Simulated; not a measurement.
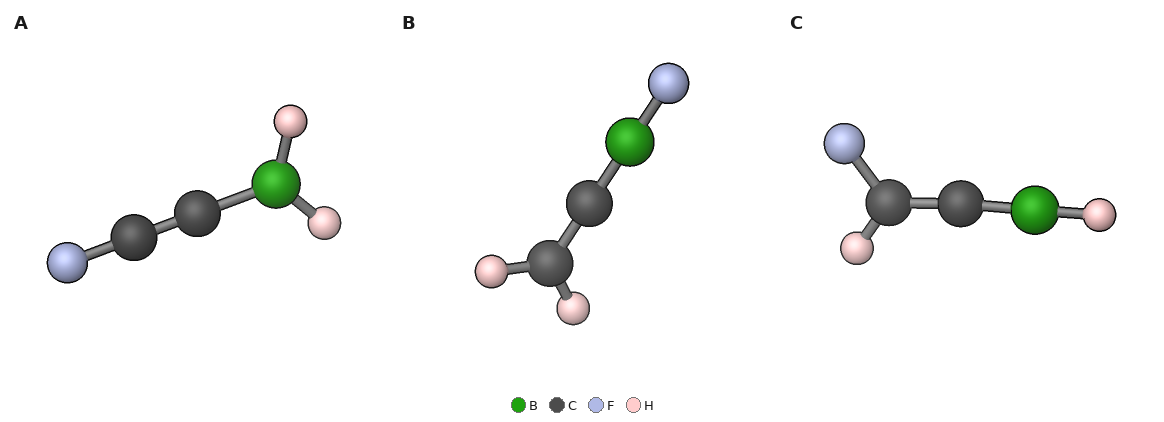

3 stationary structures of one formula. Geometries: PBE0-D4/def2-TZVP. Electronic energies: B3LYP-D4/def2-TZVPP, without zero-point energy. No frequency run is at hand to confirm each as a minimum.

> Which structure is the most stable?

B is lowest; C lies 33.8 kcal/mol above it (Cs), A lies 38.0 kcal/mol above it.

Cost: 3 timed runs behind this (B3LYP-D4/def2-TZVPP; inputs of 6 atoms) took 1.4 to 1.6 s of wall time each, on 2 threads of Arm Neoverse V1. The hosts were shared, and the program was a development build.
